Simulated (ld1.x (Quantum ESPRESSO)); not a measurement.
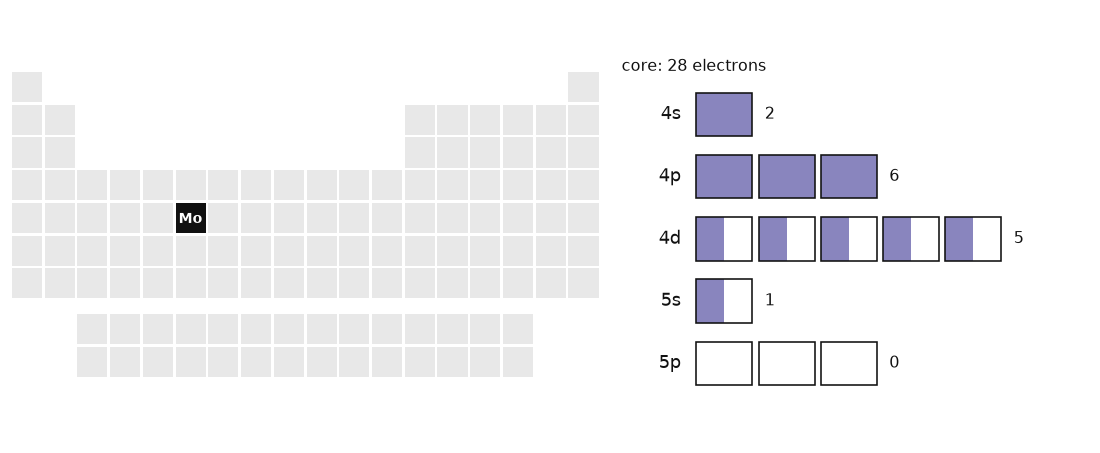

Left, the place of molybdenum in the periodic table; right, the valence shells of the reference configuration: a box for each of the 2l + 1 orbitals, shaded by the share of the shell that is filled, with the electron count at the right.

Run report: Mo, pseudopotential generation (part 1 of 2)

System: molybdenum (Mo, Z = 42), core [Ar] 3d10, reference valence 4s2 4p6 4d5 5s1 5p0, valence charge 14.
Method: RRKJ potential, PBE, scalar-relativistic, made with ld1.x (Quantum ESPRESSO) 7.5.

**The program's output**
```
     Program LD1 v.7.5
     --------------------------- All-electron run ----------------------------

     Mo
     scalar relativistic calculation

     atomic number is 42.00
     dft =PBE   lsd =0 sic =0 latt =0  beta=0.20 tr2=1.0E-14
     Exchange-correlation= PBE
                           (   1   4   3   4   0   0   0)
     mesh =1229 r(mesh) = 100.71859 a.u. xmin = -7.00 dx = 0.01250
     1 Ry =  13.60569312 eV, c = 137.03599908

     n l     nl                  e(Ry)          e(Ha)          e(eV)
     1 0     1S 1( 2.00)     -1456.9408      -728.4704    -19822.6900
     2 0     2S 1( 2.00)      -205.7692      -102.8846     -2799.6323
     2 1     2P 1( 6.00)      -183.9502       -91.9751     -2502.7696
     3 0     3S 1( 2.00)       -35.0245       -17.5123      -476.5332
     3 1     3P 1( 6.00)       -27.8740       -13.9370      -379.2445
     4 0     4S 1( 2.00)        -4.7294        -2.3647       -64.3466
     4 1     4P 1( 6.00)        -2.8286        -1.4143       -38.4852
     3 2     3D 1(10.00)       -16.2417        -8.1208      -220.9794
     4 2     4D 1( 5.00)        -0.2758        -0.1379        -3.7528
     5 0     5S 1( 1.00)        -0.3003        -0.1502        -4.0863
     5 1     5P 1( 0.00)        -0.0767        -0.0383        -1.0434

     final scf error:  3.3E-18 reached in  30 iterations

     Etot =   -8097.243804 Ry,   -4048.621902 Ha, -110168.614336 eV

     Ekin =    8348.961097 Ry,    4174.480548 Ha,  113593.402581 eV
     Encl =  -19514.479581 Ry,   -9757.239791 Ha, -265508.020634 eV
     Eh   =    3315.195666 Ry,    1657.597833 Ha,   45105.534870 eV
     Exc  =    -246.920985 Ry,    -123.460493 Ha,   -3359.531153 eV

     normalization and overlap integrals

     s(1S/1S) =  1.000000  <r> =   0.0352  <r2> =    0.0017  r(max) =   0.0229
     s(2S/2S) =  1.000000  <r> =   0.1537  <r2> =    0.0279  r(max) =   0.1303
     s(2P/2P) =  1.000000  <r> =   0.1340  <r2> =    0.0219  r(max) =   0.1041
     s(3S/3S) =  1.000000  <r> =   0.4289  <r2> =    0.2107  r(max) =   0.3819
     s(3P/3P) =  1.000000  <r> =   0.4306  <r2> =    0.2158  r(max) =   0.3771
     s(4S/4S) =  1.000000  <r> =   1.1075  <r2> =    1.3914  r(max) =   0.9874
     s(4P/4P) =  1.000000  <r> =   1.2378  <r2> =    1.7597  r(max) =   1.0777
     s(3D/3D) =  1.000000  <r> =   0.4153  <r2> =    0.2074  r(max) =   0.3246
     s(4D/4D) =  1.000000  <r> =   1.9997  <r2> =    5.0758  r(max) =   1.3838
     s(5S/5S) =  1.000000  <r> =   3.5954  <r2> =   14.9208  r(max) =   2.9295
     s(5P/5P) =  1.000000  <r> =   5.3883  <r2> =   34.4647  r(max) =   4.1055

     ------------------------ End of All-electron run ------------------------

     --------------------- Generating NC pseudopotential ---------------------

      Generating local pot.: lloc=0, matching radius rcloc =   1.8500

      Wfc   4P  rcut= 1.588  Estimated cut-off energy=       71.64 Ry
      This function has    0 nodes for 0 < r <    1.588

      Wfc   4D  rcut= 2.253  Estimated cut-off energy=       46.07 Ry
      This function has    0 nodes for 0 < r <    2.253

     ------------------- End of pseudopotential generation -------------------

     --------------------------- All-electron run ----------------------------

     Mo
     scalar relativistic calculation

     atomic number is 42.00
     dft =PBE   lsd =0 sic =0 latt =0  beta=0.20 tr2=1.0E-14
     Exchange-correlation= PBE
                           (   1   4   3   4   0   0   0)
     mesh =1229 r(mesh) = 100.71859 a.u. xmin = -7.00 dx = 0.01250
     1 Ry =  13.60569312 eV, c = 137.03599908

     n l     nl                  e(Ry)          e(Ha)          e(eV)
     1 0     1S 1( 2.00)     -1456.9408      -728.4704    -19822.6900
     2 0     2S 1( 2.00)      -205.7692      -102.8846     -2799.6323
     2 1     2P 1( 6.00)      -183.9502       -91.9751     -2502.7696
     3 0     3S 1( 2.00)       -35.0245       -17.5123      -476.5332
     3 1     3P 1( 6.00)       -27.8740       -13.9370      -379.2445
     4 0     4S 1( 2.00)        -4.7294        -2.3647       -64.3466
     4 1     4P 1( 6.00)        -2.8286        -1.4143       -38.4852
     3 2     3D 1(10.00)       -16.2417        -8.1208      -220.9794
     4 2     4D 1( 5.00)        -0.2758        -0.1379        -3.7528
     5 0     5S 1( 1.00)        -0.3003        -0.1502        -4.0863
     5 1     5P 1( 0.00)        -0.0767        -0.0383        -1.0434

     final scf error:  3.3E-18 reached in  30 iterations

     Etot =   -8097.243804 Ry,   -4048.621902 Ha, -110168.614336 eV

     Ekin =    8348.961097 Ry,    4174.480548 Ha,  113593.402581 eV
     Encl =  -19514.479581 Ry,   -9757.239791 Ha, -265508.020634 eV
     Eh   =    3315.195666 Ry,    1657.597833 Ha,   45105.534870 eV
     Exc  =    -246.920985 Ry,    -123.460493 Ha,   -3359.531153 eV

     normalization and overlap integrals

     s(1S/1S) =  1.000000  <r> =   0.0352  <r2> =    0.0017  r(max) =   0.0229
     s(2S/2S) =  1.000000  <r> =   0.1537  <r2> =    0.0279  r(max) =   0.1303
     s(2P/2P) =  1.000000  <r> =   0.1340  <r2> =    0.0219  r(max) =   0.1041
     s(3S/3S) =  1.000000  <r> =   0.4289  <r2> =    0.2107  r(max) =   0.3819
     s(3P/3P) =  1.000000  <r> =   0.4306  <r2> =    0.2158  r(max) =   0.3771
     s(4S/4S) =  1.000000  <r> =   1.1075  <r2> =    1.3914  r(max) =   0.9874
     s(4P/4P) =  1.000000  <r> =   1.2378  <r2> =    1.7597  r(max) =   1.0777
     s(3D/3D) =  1.000000  <r> =   0.4153  <r2> =    0.2074  r(max) =   0.3246
     s(4D/4D) =  1.000000  <r> =   1.9997  <r2> =    5.0758  r(max) =   1.3838
     s(5S/5S) =  1.000000  <r> =   3.5954  <r2> =   14.9208  r(max) =   2.9295
     s(5P/5P) =  1.000000  <r> =   5.3883  <r2> =   34.4647  r(max) =   4.1055

     ------------------------ End of All-electron run ------------------------

     Computing logarithmic derivative in   2.44391
     Computing logarithmic derivative in   2.44391
     Computing the partial wave expansion
       no projector for channel:   0
     R is outside the sphere for l=    1 j= 0.00
     R is outside the sphere for l=    2 j= 0.00

     ---------------------- Testing the pseudopotential ----------------------

     Mo
     scalar relativistic calculation

     atomic number is 42.00   valence charge is 14.00
     dft =PBE   lsd =0 sic =0 latt =0  beta=0.20 tr2=1.0E-14
     mesh =1229 r(mesh) = 100.71859 xmin = -7.00 dx = 0.01250

     n l     nl             e AE (Ry)        e PS (Ry)    De AE-PS (Ry)
     1 0     4S   1( 2.00)       -4.72938       -4.73093        0.00155
     2 1     4P   1( 6.00)       -2.82861       -2.83006        0.00145
     3 2     4D   1( 5.00)       -0.27582       -0.27690        0.00107
     2 0     5S   1( 1.00)       -0.30034       -0.39782        0.09748  !
     3 1     5P   1( 0.00)       -0.07669       -0.08830        0.01161  !

     eps = 4.9E-15  iter = 18

     Etot =   -8097.243804 Ry,   -4048.621902 Ha, -110168.614336 eV
     Etotps =  -137.223207 Ry,     -68.611603 Ha,   -1867.016843 eV

     Ekin =      43.572132 Ry,      21.786066 Ha,     592.829063 eV
     Encl =    -275.674542 Ry,    -137.837271 Ha,   -3750.743218 eV
     Ehrt =     113.607260 Ry,      56.803630 Ha,    1545.705522 eV
     Ecxc =     -15.337097 Ry,      -7.668549 Ha,    -208.671840 eV
     Epseu=      -3.390961 Ry,      -1.695480 Ha,     -46.136369 eV

     ---------------------- End of pseudopotential test ----------------------
```

**Output of the test run (extracts)**
```
     ---------------------- Testing the pseudopotential ----------------------

     Mo
     scalar relativistic calculation

     atomic number is 42.00   valence charge is 14.00
     dft =PBE   lsd =0 sic =0 latt =0  beta=0.20 tr2=1.0E-14
     mesh =1229 r(mesh) = 100.71859 xmin = -7.00 dx = 0.01250

     n l     nl             e AE (Ry)        e PS (Ry)    De AE-PS (Ry)
     1 0     4S   1( 2.00)       -4.72938       -4.73093        0.00155
     2 1     4P   1( 6.00)       -2.82861       -2.83006        0.00145
     3 2     4D   1( 5.00)       -0.27582       -0.27690        0.00107
     2 0     5S   1( 1.00)       -0.30034       -0.39782        0.09748  !
     3 1     5P   1( 0.00)       -0.07669       -0.08830        0.01161  !

     eps = 7.5E-15  iter = 21

     Etot =   -8097.243804 Ry,   -4048.621902 Ha, -110168.614336 eV
     Etotps =  -137.223209 Ry,     -68.611605 Ha,   -1867.016878 eV

     Ekin =      43.572130 Ry,      21.786065 Ha,     592.829028 eV
     Encl =    -275.674543 Ry,    -137.837271 Ha,   -3750.743230 eV
     Ehrt =     113.607261 Ry,      56.803631 Ha,    1545.705532 eV
     Ecxc =     -15.337097 Ry,      -7.668549 Ha,    -208.671841 eV
     Epseu=      -3.390960 Ry,      -1.695480 Ha,     -46.136367 eV

     ---------------------- End of pseudopotential test ----------------------

     ---------------------- Testing the pseudopotential ----------------------

     Mo
     scalar relativistic calculation

     atomic number is 42.00   valence charge is 14.00
     dft =PBE   lsd =0 sic =0 latt =0  beta=0.20 tr2=1.0E-14
     mesh =1229 r(mesh) = 100.71859 xmin = -7.00 dx = 0.01250

     n l     nl             e AE (Ry)        e PS (Ry)    De AE-PS (Ry)
     1 0     4S   1( 2.00)       -5.22677       -5.30059        0.07382  !
     2 1     4P   1( 6.00)       -3.32867       -3.39693        0.06826  !
     3 2     4D   1( 5.00)       -0.76541       -0.81793        0.05252  !
     2 0     5S   1( 0.00)       -0.72238       -0.88086        0.15849  !
     3 1     5P   1( 0.00)       -0.43422       -0.48257        0.04835  !

     eps = 9.8E-16  iter = 24

     Etot =   -8096.737397 Ry,   -4048.368698 Ha, -110161.724320 eV
     Etotps =  -136.590044 Ry,     -68.295022 Ha,   -1858.402216 eV
     dEtot_ae =       0.506407 Ry
     dEtot_ps =       0.633166 Ry,   Delta E=      -0.126759 Ry

     Ekin =      43.880820 Ry,      21.940410 Ha,     597.028970 eV
     Encl =    -267.985437 Ry,    -133.992719 Ha,   -3646.127620 eV
     Ehrt =     106.025735 Ry,      53.012867 Ha,    1442.553609 eV
     Ecxc =     -15.026848 Ry,      -7.513424 Ha,    -204.450678 eV
     Epseu=      -3.484313 Ry,      -1.742157 Ha,     -47.406496 eV

     ---------------------- End of pseudopotential test ----------------------

     ---------------------- Testing the pseudopotential ----------------------

     Mo
     scalar relativistic calculation

     atomic number is 42.00   valence charge is 14.00
     dft =PBE   lsd =0 sic =0 latt =0  beta=0.20 tr2=1.0E-14
     mesh =1229 r(mesh) = 100.71859 xmin = -7.00 dx = 0.01250

     n l     nl             e AE (Ry)        e PS (Ry)    De AE-PS (Ry)
     1 0     4S   1( 2.00)       -6.08228       -6.16155        0.07928  !
     2 1     4P   1( 6.00)       -4.17108       -4.24684        0.07576  !
     3 2     4D   1( 4.00)       -1.53074       -1.59384        0.06310  !
     2 0     5S   1( 0.00)       -1.30116       -1.52377        0.22261  !
     3 1     5P   1( 0.00)       -0.93263       -1.01333        0.08069  !

     eps = 4.2E-15  iter = 27

     Etot =   -8095.600994 Ry,   -4047.800497 Ha, -110146.262764 eV
     Etotps =  -135.395167 Ry,     -67.697584 Ha,   -1842.145095 eV
     dEtot_ae =       1.642810 Ry
     dEtot_ps =       1.828042 Ry,   Delta E=      -0.185232 Ry

     Ekin =      42.457654 Ry,      21.228827 Ha,     577.665818 eV
     Encl =    -255.464464 Ry,    -127.732232 Ha,   -3475.771104 eV
     Ehrt =      95.500771 Ry,      47.750386 Ha,    1299.354188 eV
     Ecxc =     -14.303480 Ry,      -7.151740 Ha,    -194.608762 eV
     Epseu=      -3.585649 Ry,      -1.792824 Ha,     -48.785236 eV

     ---------------------- End of pseudopotential test ----------------------

     ---------------------- Testing the pseudopotential ----------------------

     Mo
     scalar relativistic calculation

     atomic number is 42.00   valence charge is 14.00
     dft =PBE   lsd =0 sic =0 latt =0  beta=0.20 tr2=1.0E-14
     mesh =1229 r(mesh) = 100.71859 xmin = -7.00 dx = 0.01250

     n l     nl             e AE (Ry)        e PS (Ry)    De AE-PS (Ry)
     1 0     4S   1( 2.00)       -7.07800       -7.15360        0.07560  !
     2 1     4P   1( 6.00)       -5.14642       -5.22101        0.07459  !
     3 2     4D   1( 3.00)       -2.41857       -2.48512        0.06655  !
     2 0     5S   1( 0.00)       -1.96231       -2.26115        0.29884  !
     3 1     5P   1( 0.00)       -1.51918       -1.63878        0.11960  !

     eps = 9.7E-15  iter = 16

     Etot =   -8093.635334 Ry,   -4046.817667 Ha, -110119.518600 eV
     Etotps =  -133.364131 Ry,     -66.682065 Ha,   -1814.511433 eV
     dEtot_ae =       3.608470 Ry
     dEtot_ps =       3.859079 Ry,   Delta E=      -0.250609 Ry

     Ekin =      40.273533 Ry,      20.136767 Ha,     547.949331 eV
     Encl =    -240.829338 Ry,    -120.414669 Ha,   -3276.650065 eV
     Ehrt =      84.290004 Ry,      42.145002 Ha,    1146.823927 eV
     Ecxc =     -13.420028 Ry,      -6.710014 Ha,    -182.588786 eV
     Epseu=      -3.678301 Ry,      -1.839151 Ha,     -50.045840 eV

     ---------------------- End of pseudopotential test ----------------------

     ---------------------- Testing the pseudopotential ----------------------

     Mo
     scalar relativistic calculation

     atomic number is 42.00   valence charge is 14.00
     dft =PBE   lsd =0 sic =0 latt =0  beta=0.20 tr2=1.0E-14
     mesh =1229 r(mesh) = 100.71859 xmin = -7.00 dx = 0.01250

     n l     nl             e AE (Ry)        e PS (Ry)    De AE-PS (Ry)
     1 0     4S   1( 2.00)       -4.57216       -4.62606        0.05390  !
     2 1     4P   1( 6.00)       -2.67899       -2.72637        0.04738  !
     3 2     4D   1( 6.00)       -0.16965       -0.20155        0.03191  !
     2 0     5S   1( 0.00)       -0.25380       -0.32994        0.07614  !
     3 1     5P   1( 0.00)       -0.05553       -0.07219        0.01666  !

     eps = 6.1E-15  iter = 20

     Etot =   -8097.187759 Ry,   -4048.593880 Ha, -110167.851813 eV
     Etotps =  -137.083602 Ry,     -68.541801 Ha,   -1865.117415 eV
     dEtot_ae =       0.056044 Ry
     dEtot_ps =       0.139608 Ry,   Delta E=      -0.083563 Ry

     Ekin =      44.548341 Ry,      22.274171 Ha,     606.111058 eV
     Encl =    -277.617696 Ry,    -138.808848 Ha,   -3777.181172 eV
     Ehrt =     114.928640 Ry,      57.464320 Ha,    1563.683809 eV
     Ecxc =     -15.531666 Ry,      -7.765833 Ha,    -211.319085 eV
     Epseu=      -3.411221 Ry,      -1.705610 Ha,     -46.412026 eV

     ---------------------- End of pseudopotential test ----------------------
```

(Continued in part 2.) Outcome of the run: generated; the pseudo-atom misses its reference levels by up to 1.33 eV (5s, which has no pseudo-wave of its own).

Run time: the run behind this took 2.7 s on one thread (processor not recorded).
